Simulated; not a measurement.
## Geometry relaxation of TaH$_{2}$OF$_{5}$

- system: TaH$_{2}$OF$_{5}$
- method: RHF/def2-SVP

The input holds or restrains some coordinates. It belongs to a series of runs on one base structure; here: pulled along the bonds that form and break, towards end B. Figures and captions count atoms from 1; the log counts them from 0 in places.

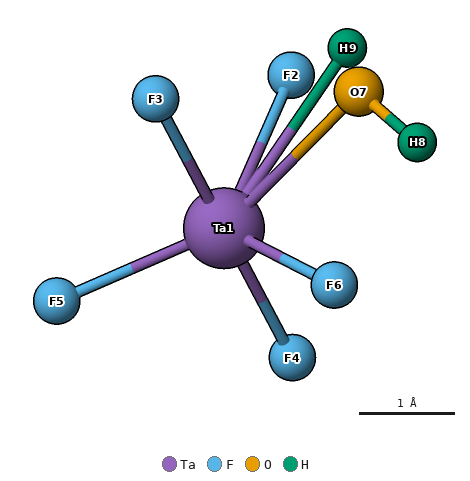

The structure as given in the input (ball-and-stick view, seen at a tilt; atoms are numbered from 1 in the order of the input). Sticks mark near contacts. Bond lengths as drawn: F–Ta 1.93 to 2.28 Å, H–O 1.01 Å, H–Ta 2.32 Å and O–Ta 2.32 Å.

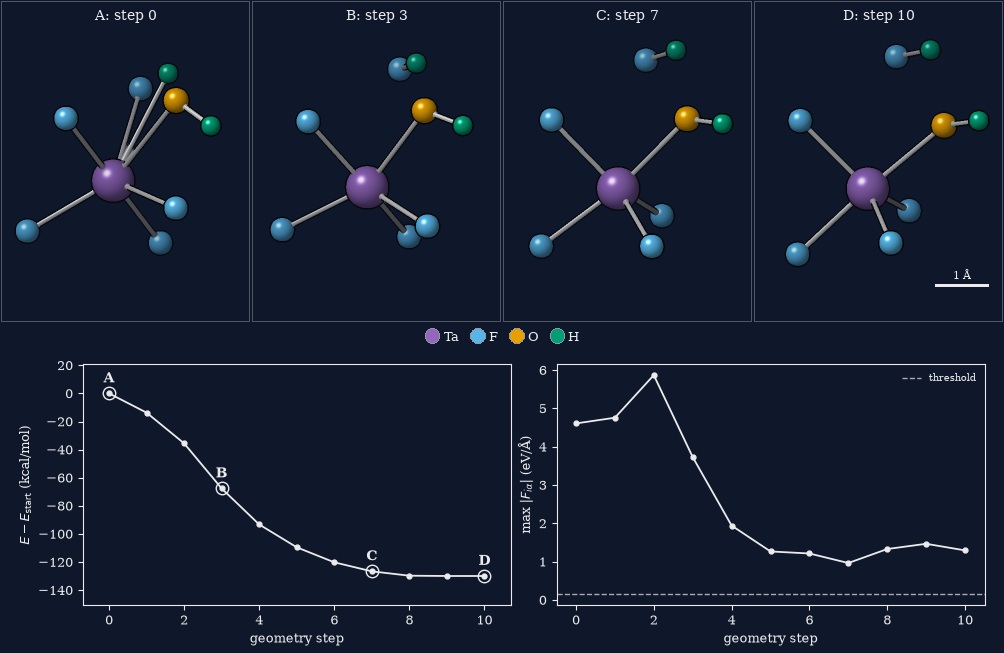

Frames of the restrained relaxation (ball-and-stick view, seen at a tilt) above the curves, on which the letters mark them (the first geometry is step 0 here and step 1 in the log).

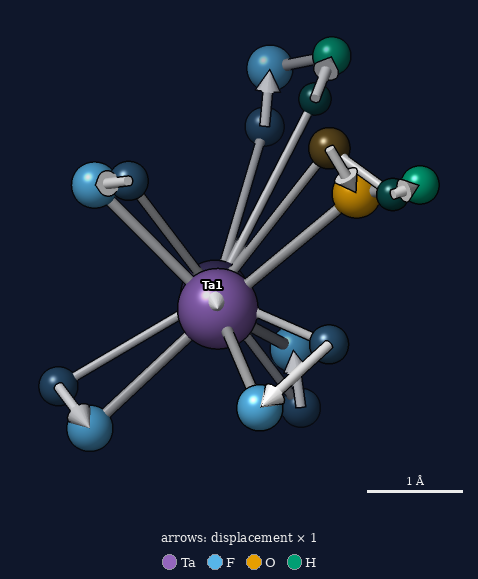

Start (faint) and end (solid) with the displacements as white arrows, at true length (ball-and-stick view, seen at a tilt). The two geometries are laid on each other by the best rigid fit. The energy falls by 129.9 kcal/mol in 10 geometry steps. Largest force component: 4.6 eV/Å at the start, 1.3 eV/Å at the end. The largest move after the best rigid fit is that of F6, 1.12 Å. By element the largest moves are F 1.12 Å, H 0.72 Å, O 0.62 Å, Ta 0.49 Å. Distances before and after: Ta1–F2 2.280 → 3.125 Å, Ta1–H9 2.315 → 3.128 Å, F2–H9 1.353 → 0.911 Å, Ta1–O7 2.320 → 1.969 Å. New bonds form: F2–H9 (1.35 → 0.91 Å). Bonds break: Ta1–F2 (2.28 → 3.12 Å), Ta1–H9 (2.32 → 3.13 Å). Among the angles that change: F3–Ta1–F4 180.0° → 124.6°, F3–Ta1–O7 59.6° → 93.1°, F5–Ta1–F6 120.0° → 86.6°. (Atoms are counted from 1 in the order of the input.)

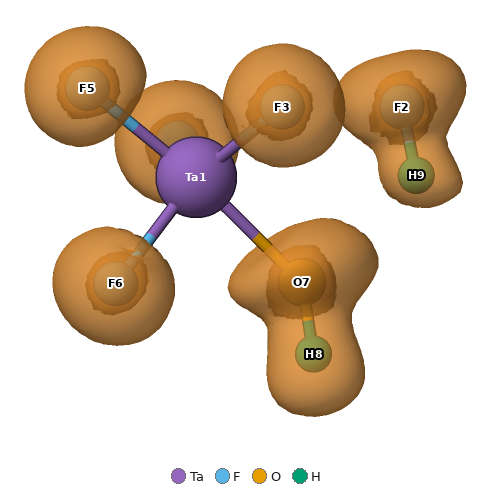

Isosurface of the ELF at 0.75 (orange), seen at an oblique angle. Only the valence region is drawn (cores and ρ < 0.01 e/Å³ removed). Values along the shortest contacts: Ta1···F2 (3.12 Å): the ELF is only about 0 between them. Ta–F (1.85 Å): the ELF peaks at about 0.85 in the valence shell of F, 0.5 Å from its nucleus, and drops to about 0.25 between the two atoms.

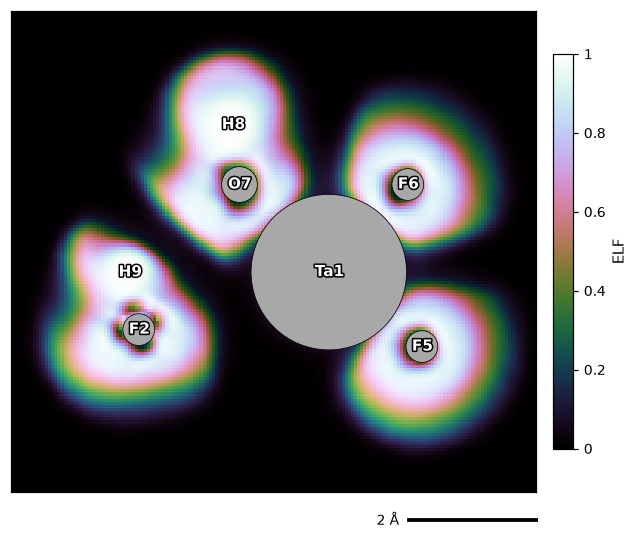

ELF on the plane of atoms F5, Ta1 and O7. Grey discs, where drawn, cover atomic cores. The plane passes through Ta, F, O and H nuclei. Ta1···F2 (3.12 Å): the ELF is only about 0 between them. Ta–F (1.88 Å): the ELF peaks at about 0.85 in the valence shell of F, 0.5 Å from its nucleus, and drops to about 0.20 between the two atoms. Ta–O (1.97 Å): the ELF peaks at about 0.85 in the valence shell of O, 0.6 Å from its nucleus, and drops to about 0.20 between the two atoms. F–H (0.91 Å): the ELF climbs to about 1 towards the hydrogen, as it does in any bond to H. O–H (0.94 Å): the ELF climbs to about 1 towards the hydrogen; a covalent bond by its length.

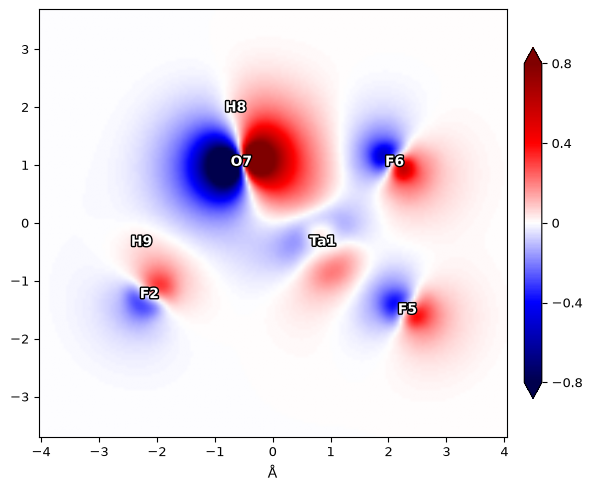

The HOMO−1 on the plane of atoms Ta1, O7 and H8 (values in Å⁻³ᐟ²; the overall sign is arbitrary). Its energy is −15.08 eV.

These pictures come from the run below.

## The input
```yaml
crystal:
  periodic: [false, false, false]
  atoms:
    - { symbol: Ta, position_ang: [0.0, 0.0, 0.0] }
    - { symbol: F, position_ang: [2.28, 0.0, 0.0] }
    - { symbol: F, position_ang: [0.0, 0.0, 1.93] }
    - { symbol: F, position_ang: [0.0, 0.0, -1.93] }
    - { symbol: F, position_ang: [-0.965, 1.6714, 0.0] }
    - { symbol: F, position_ang: [-0.965, -1.6714, 0.0] }
    - { symbol: O, position_ang: [0.7315, -1.8635, 1.1725] }
    - { symbol: H, position_ang: [0.1654, -2.662, 0.9237] }
    - { symbol: H, position_ang: [1.9139, -1.1026, 0.6938] }
basis:
  gaussian: { orbitals: def2-SVP }
hamiltonian:
  xc: hf
relax:
  f_tol: 0.15
  max_steps: 25
  restrain:
    - { distance: [0, 6], at: 2.02, k: 30.0 }
    - { distance: [8, 1], at: 0.92, k: 30.0 }
    - { distance: [0, 1], at: 3.13, k: 30.0 }
    - { distance: [8, 6], at: 2.21, k: 30.0 }
output:
  orbitals: {}
```

Launch command:
```bash
dft run input.yaml --threads 2 --pin off --max-ram 3072MiB --backend cpu --events-out ev --progress --plain --runs-dir out
```

## What the program printed
```
The last accepted step is kept in [file] (removed where the run ends without a failure and the disk answers)
Engine: dft, aarch64-unknown-linux-gnu
Functional definition: HF
  exchange = exact_x
  correlation = 0
1295 factors; integrals over basis functions are off by at most 3.8e-4 eV
mean field evaluation 1: about -17111.3375 eV, gradient 7.6e1 eV
mean field evaluation 2: about -17111.5326 eV, gradient 7.6e1 eV
mean field evaluation 4: about -17122.5768 eV, gradient 4.3e0 eV
mean field evaluation 8: about -17122.6735 eV, gradient 7.6e-1 eV
mean field -17122.67536932 eV, -629.2467136563 hartree, gradient 2.3e-5 eV, S^2 0.000000; 0 other end points of the search recorded, 0 dependent functions left out
the calculation of the forces begins
reference -17122.67536932 eV, -629.2467136563 hartree; 34, 34 occupied and 92, 92 virtual orbitals, 1295 factors
relax step   1: F+E_penalty+E_count = -17122.67536932 eV  Δ(F+E_penalty+E_count) = +0.000e0 eV  max|allowed force component| = 4.609e0 eV/Å  E_restraint = 22.87971208 eV  max|allowed force component, restraints' pulls added| = 2.236e1 eV/Å  Δτ_max = 0.0000 Å  (44 SCF iters, accepted)
  distance Ta 0 - O 6 = 2.3200 Å
  distance H 8 - F 1 = 1.3532 Å
  distance Ta 0 - F 1 = 2.2800 Å
  distance H 8 - O 6 = 1.4853 Å
these checks for a lower state are left out or cut short: starts, cluster_reference, orbital_swaps, neighbouring_geometries, increment
1295 factors; integrals over basis functions are off by at most 4.6e-4 eV
mean field evaluation 16: about -17121.2584 eV, gradient 1.2e2 eV
mean field -17123.27021841 eV, -629.2685739573 hartree, gradient 2.1e-5 eV, S^2 0.000000; 0 other end points of the search recorded, 0 dependent functions left out
[... from here on the field's lines of each further geometry are left out, up to the last ...]
relax step   2: F+E_penalty+E_count = -17123.27021841 eV  Δ(F+E_penalty+E_count) = -5.948e-1 eV  max|allowed force component| = 4.757e0 eV/Å  E_restraint = 9.47388176 eV  max|allowed force component, restraints' pulls added| = 1.544e1 eV/Å  Δτ_max = 0.1937 Å  (45 SCF iters, accepted)
relax step   3: F+E_penalty+E_count = -17124.21806176 eV  Δ(F+E_penalty+E_count) = -9.478e-1 eV  max|allowed force component| = 5.868e0 eV/Å  E_restraint = 3.03411047 eV  max|allowed force component, restraints' pulls added| = 8.734e0 eV/Å  Δτ_max = 0.1948 Å  (46 SCF iters, accepted)
relax step   4: F+E_penalty+E_count = -17125.60946949 eV  Δ(F+E_penalty+E_count) = -1.391e0 eV  max|allowed force component| = 3.730e0 eV/Å  E_restraint = 0.47300931 eV  max|allowed force component, restraints' pulls added| = 4.217e0 eV/Å  Δτ_max = 0.1998 Å  (46 SCF iters, accepted)
relax step   5: F+E_penalty+E_count = -17126.72021979 eV  Δ(F+E_penalty+E_count) = -1.111e0 eV  max|allowed force component| = 1.942e0 eV/Å  E_restraint = 0.06060969 eV  max|allowed force component, restraints' pulls added| = 1.942e0 eV/Å  Δτ_max = 0.1947 Å  (44 SCF iters, accepted)
relax step   6: F+E_penalty+E_count = -17127.42444242 eV  Δ(F+E_penalty+E_count) = -7.042e-1 eV  max|allowed force component| = 1.268e0 eV/Å  E_restraint = 0.03465583 eV  max|allowed force component, restraints' pulls added| = 8.287e-1 eV/Å  Δτ_max = 0.1949 Å  (39 SCF iters, accepted)
relax step   7: F+E_penalty+E_count = -17127.88806721 eV  Δ(F+E_penalty+E_count) = -4.636e-1 eV  max|allowed force component| = 1.214e0 eV/Å  E_restraint = 0.03291450 eV  max|allowed force component, restraints' pulls added| = 6.939e-1 eV/Å  Δτ_max = 0.2000 Å  (38 SCF iters, accepted)
relax step   8: F+E_penalty+E_count = -17128.16620394 eV  Δ(F+E_penalty+E_count) = -2.781e-1 eV  max|allowed force component| = 9.653e-1 eV/Å  E_restraint = 0.03234678 eV  max|allowed force component, restraints' pulls added| = 3.910e-1 eV/Å  Δτ_max = 0.1998 Å  (39 SCF iters, accepted)
relax step   9: F+E_penalty+E_count = -17128.30068917 eV  Δ(F+E_penalty+E_count) = -1.345e-1 eV  max|allowed force component| = 1.331e0 eV/Å  E_restraint = 0.03771012 eV  max|allowed force component, restraints' pulls added| = 1.909e-1 eV/Å  Δτ_max = 0.1999 Å  (43 SCF iters, accepted)
relax step  10: F+E_penalty+E_count = -17128.30992271 eV  Δ(F+E_penalty+E_count) = -9.234e-3 eV  max|allowed force component| = 1.467e0 eV/Å  E_restraint = 0.04102684 eV  max|allowed force component, restraints' pulls added| = 1.507e-1 eV/Å  Δτ_max = 0.0552 Å  (39 SCF iters, accepted)
the calculation of the forces begins
reference -17128.31016339 eV, -629.4537885188 hartree; 34, 34 occupied and 92, 92 virtual orbitals, 1296 factors
relax step  11: F+E_penalty+E_count = -17128.31016339 eV  Δ(F+E_penalty+E_count) = -2.407e-4 eV  max|allowed force component| = 1.295e0 eV/Å  E_restraint = 0.04054622 eV  max|allowed force component, restraints' pulls added| = 4.403e-2 eV/Å  Δτ_max = 0.0291 Å  (39 SCF iters, accepted)
  distance Ta 0 - O 6 = 1.9690 Å
  distance H 8 - F 1 = 0.9112 Å
  distance Ta 0 - F 1 = 3.1249 Å
  distance H 8 - O 6 = 2.2084 Å
1296 factors; integrals over basis functions are off by at most 1.1e-3 eV
mean field evaluation 128: about -17128.3101 eV, gradient 8.3e-2 eV
mean field -17128.31016339 eV, -629.4537885188 hartree, gradient 1.9e-5 eV, S^2 0.000000; 1 other end points of the search recorded, 0 dependent functions left out
the calculation of the forces begins
reference -17128.31016339 eV, -629.4537885188 hartree; 34, 34 occupied and 92, 92 virtual orbitals, 1296 factors
Total energy: -17128.31016339 eV, -629.4537885188 hartree
Atom 0 at    -0.389904    -0.255322     0.176748 Å, force     0.968326    -1.282223     0.320860 eV/Å
Atom 1 at     2.722584    -0.113538     0.416282 Å, force    -0.172283    -0.275819     0.039974 eV/Å
Atom 2 at     0.156020     0.571304     1.741067 Å, force    -0.007337    -0.004917    -0.004291 eV/Å
Atom 3 at     0.430773    -0.037036    -1.468491 Å, force    -0.007524    -0.000615     0.005101 eV/Å
Atom 4 at    -1.494701     1.213985    -0.195856 Å, force    -0.017154     0.025618    -0.006005 eV/Å
Atom 5 at    -1.943833    -1.270073     0.232560 Å, force    -0.005455    -0.006592     0.003172 eV/Å
Atom 6 at     0.604686    -1.907236     0.575618 Å, force    -0.725957     1.294994    -0.307440 eV/Å
Atom 7 at     0.455301    -2.826220     0.731956 Å, force     0.002649    -0.003525     0.001929 eV/Å
Atom 8 at     2.619874    -1.003964     0.580116 Å, force    -0.035264     0.253080    -0.053299 eV/Å
Dipole moment:     0.131956    -0.783825     0.160305 e Å
```

## Trajectory as extended XYZ (Å, eV, eV/Å), 11 frames, from step=1 to step=11
```
9
Properties=species:S:1:pos:R:3:forces:R:3 step=1 energy=-17122.67537
Ta    0.0000    0.0000    0.0000    0.2972  -4.0215   2.6902
F     2.2800    0.0000    0.0000   -4.1095  -1.9423   1.4034
F     0.0000    0.0000    1.9300   -0.9341   3.5538  -1.5723
F     0.0000    0.0000   -1.9300    0.3703   0.0226   2.0943
F    -0.9650    1.6714    0.0000    1.2649  -2.2948   0.1053
F    -0.9650   -1.6714    0.0000   -2.9711   3.4816  -2.8696
O     0.7315   -1.8635    1.1725    4.6086   0.4037  -2.2710
H     0.1654   -2.6620    0.9237    2.8524   2.1894   0.2544
H     1.9139   -1.1026    0.6938   -1.3786  -1.3925   0.1653
9
Properties=species:S:1:pos:R:3:forces:R:3 step=2 energy=-17123.27022
Ta   -0.1490   -0.0885    0.0531    2.4640  -2.4346   1.4478
F     2.4307   -0.0682    0.0453   -3.9062  -4.0009   2.5683
F    -0.0200    0.0487    1.9280   -0.8650   3.3072  -0.4949
F     0.0016   -0.0031   -1.8914    0.3945  -0.1457   2.3930
F    -0.9546    1.6436    0.0027    0.3738  -1.6626   0.2659
F    -1.0354   -1.6631   -0.0390   -4.7569   0.8434  -2.6901
O     0.6540   -1.8481    1.1605    3.4005   0.5962  -2.0471
H     0.1815   -2.6574    0.9163    1.4339   0.9972   0.2072
H     2.0519   -0.9921    0.6146    1.4614   2.4999  -1.6502
9
Properties=species:S:1:pos:R:3:forces:R:3 step=3 energy=-17124.21806
Ta   -0.2390   -0.1539    0.0909    3.4933  -0.5594   0.8645
F     2.5320   -0.1337    0.0857   -1.8404  -0.7335   0.5156
F    -0.0305    0.0904    1.9291   -0.6493   2.9735   0.0007
F     0.0077   -0.0066   -1.8573    0.3880  -0.3283   2.6703
F    -0.9553    1.6231    0.0078    0.0772  -1.5534   0.3102
F    -1.1116   -1.6693   -0.0735   -5.8682  -1.2600  -2.7166
O     0.5790   -1.8425    1.1434    3.2149   1.9922  -1.3884
H     0.1851   -2.6589    0.9170    0.2311  -0.5665  -0.2744
H     2.1933   -0.8767    0.5468    0.9535   0.0354   0.0181
9
Properties=species:S:1:pos:R:3:forces:R:3 step=4 energy=-17125.60947
Ta   -0.3038   -0.2213    0.1300    2.3348  -0.8750   0.4524
F     2.6711   -0.1278    0.0843   -0.6389   0.8631  -0.5033
F    -0.0513    0.1826    1.9359   -0.3595   1.9587   0.0042
F     0.0252   -0.0245   -1.7731    0.4984  -0.4486   2.1706
F    -0.9616    1.5729    0.0204   -0.1536  -1.2846   0.2348
F    -1.2962   -1.6918   -0.1466   -3.7297  -0.2622  -1.4194
O     0.5446   -1.8145    1.1024    1.5304   1.3157  -1.7103
H     0.1873   -2.6698    0.9069    0.3762   0.0571  -0.1176
H     2.3455   -0.8338    0.5299    0.1419  -1.3242   0.8885
9
Properties=species:S:1:pos:R:3:forces:R:3 step=5 energy=-17126.72022
Ta   -0.3421   -0.2681    0.1542    1.1609  -0.9963   0.5998
F     2.7384   -0.1004    0.0710   -1.1044  -0.9127   0.6340
F    -0.0679    0.2741    1.9296   -0.1194   0.9027  -0.0403
F     0.0766   -0.0622   -1.6772    0.6857  -0.3907   1.0235
F    -0.9887    1.5084    0.0325   -0.4561  -0.6030  -0.0348
F    -1.4834   -1.6609   -0.1901   -1.9422   0.5534  -0.3477
O     0.5589   -1.8015    1.0341    0.7432   0.8435  -1.4415
H     0.2109   -2.6727    0.8897    0.3469   0.0278  -0.0603
H     2.4580   -0.8449    0.5462    0.6853   0.5753  -0.3327
9
Properties=species:S:1:pos:R:3:forces:R:3 step=6 energy=-17127.42444
Ta   -0.3816   -0.2841    0.1706    1.0739  -1.2675   0.6733
F     2.7253   -0.1044    0.0848   -0.4801   0.2350  -0.0425
F    -0.0667    0.3302    1.9204   -0.0481   0.3124  -0.1486
F     0.1704   -0.1112   -1.6059    0.5289  -0.2513   0.6136
F    -1.0601    1.4669    0.0197   -0.5205  -0.3122  -0.2221
F    -1.6591   -1.5772   -0.1797   -0.8287   0.8183   0.1726
O     0.6146   -1.8085    0.9446   -0.1971   0.8116  -1.2654
H     0.2572   -2.6867    0.8710    0.3677   0.0661  -0.0252
H     2.5608   -0.8530    0.5644    0.1040  -0.4124   0.2443
9
Properties=species:S:1:pos:R:3:forces:R:3 step=7 energy=-17127.88807
Ta   -0.3890   -0.2838    0.1719    1.0670  -1.2140   0.8003
F     2.7214   -0.0441    0.2402   -0.4368  -0.2896   0.0532
F     0.0177    0.3859    1.8732   -0.0277   0.1842  -0.1820
F     0.2626   -0.1490   -1.5621    0.3649  -0.1319   0.3214
F    -1.1880    1.4052   -0.0380   -0.4514  -0.2371  -0.1719
F    -1.7906   -1.4705   -0.0733   -0.3788   0.6939   0.1371
O     0.6316   -1.8377    0.8388   -0.5661   0.6570  -1.0077
H     0.2915   -2.7268    0.8295    0.3511   0.1726   0.0037
H     2.6036   -0.9074    0.5098    0.0777   0.1649   0.0459
9
Properties=species:S:1:pos:R:3:forces:R:3 step=8 energy=-17128.16620
Ta   -0.3820   -0.2738    0.1713    0.9653  -0.9343   0.5635
F     2.7319   -0.0718    0.2953   -0.3467  -0.4011   0.0982
F     0.1169    0.4670    1.8091   -0.0115   0.0865  -0.2039
F     0.3373   -0.1129   -1.5307    0.1531  -0.0451   0.2792
F    -1.3640    1.3177   -0.0736   -0.1429  -0.3910  -0.0521
F    -1.8633   -1.3762    0.0121   -0.1211   0.3870   0.0878
O     0.6269   -1.8688    0.7516   -0.7858   0.8255  -0.7442
H     0.3351   -2.7722    0.7883    0.2503   0.1620   0.0192
H     2.6220   -0.9373    0.5666    0.0393   0.3104  -0.0476
9
Properties=species:S:1:pos:R:3:forces:R:3 step=9 energy=-17128.30069
Ta   -0.3826   -0.2562    0.1783    0.8504  -1.3305   0.2123
F     2.7318   -0.1122    0.3551   -0.2092  -0.2141   0.0983
F     0.1895    0.5695    1.7294    0.0310   0.0753   0.1482
F     0.4401   -0.0358   -1.4610   -0.0134   0.0237  -0.0568
F    -1.5053    1.2127   -0.1580    0.0586  -0.0610  -0.0016
F    -1.9259   -1.2884    0.1805   -0.0680  -0.0032   0.0238
O     0.5970   -1.9113    0.6116   -0.7123   1.1817  -0.3294
H     0.4226   -2.8347    0.7330    0.0504   0.1909  -0.0156
H     2.5937   -0.9716    0.6212    0.0125   0.1372  -0.0793
9
Properties=species:S:1:pos:R:3:forces:R:3 step=10 energy=-17128.30992
Ta   -0.3877   -0.2606    0.1776    0.8577  -1.2617   0.3429
F     2.7247   -0.1006    0.4015   -0.2060  -0.2458   0.0487
F     0.1612    0.5598    1.7441    0.0038  -0.0022   0.0078
F     0.4332   -0.0506   -1.4669    0.0056   0.0051  -0.0322
F    -1.4791    1.2217   -0.1904    0.0145  -0.0192  -0.0028
F    -1.9498   -1.2642    0.2239    0.0283   0.0058   0.0034
O     0.5992   -1.9154    0.5829   -0.6921   1.4670  -0.3443
H     0.4584   -2.8349    0.7302   -0.0118  -0.1356   0.0270
H     2.6006   -0.9833    0.5871   -0.0001   0.1864  -0.0505
9
Properties=species:S:1:pos:R:3:forces:R:3 step=11 energy=-17128.31016
Ta   -0.3899   -0.2553    0.1767    0.9683  -1.2822   0.3209
F     2.7226   -0.1135    0.4163   -0.1723  -0.2758   0.0400
F     0.1560    0.5713    1.7411   -0.0073  -0.0049  -0.0043
F     0.4308   -0.0370   -1.4685   -0.0075  -0.0006   0.0051
F    -1.4947    1.2140   -0.1959   -0.0172   0.0256  -0.0060
F    -1.9438   -1.2701    0.2326   -0.0055  -0.0066   0.0032
O     0.6047   -1.9072    0.5756   -0.7260   1.2950  -0.3074
H     0.4553   -2.8262    0.7320    0.0026  -0.0035   0.0019
H     2.6199   -1.0040    0.5801   -0.0353   0.2531  -0.0533
```

## Summary

- outcome: converged under the restraints of the input
- total energy: −17128.3102 eV
- mean-field energy: −17128.3102 eV
- largest force (length of the vector) at the end, held atoms and coordinates included: 1.639 eV/Å
- hardware: 2 threads of Arm Neoverse N1, 98 GiB of memory available, shared host
- wall time: 51 s (CPU time 98 s)
- peak memory: 0.3 GiB
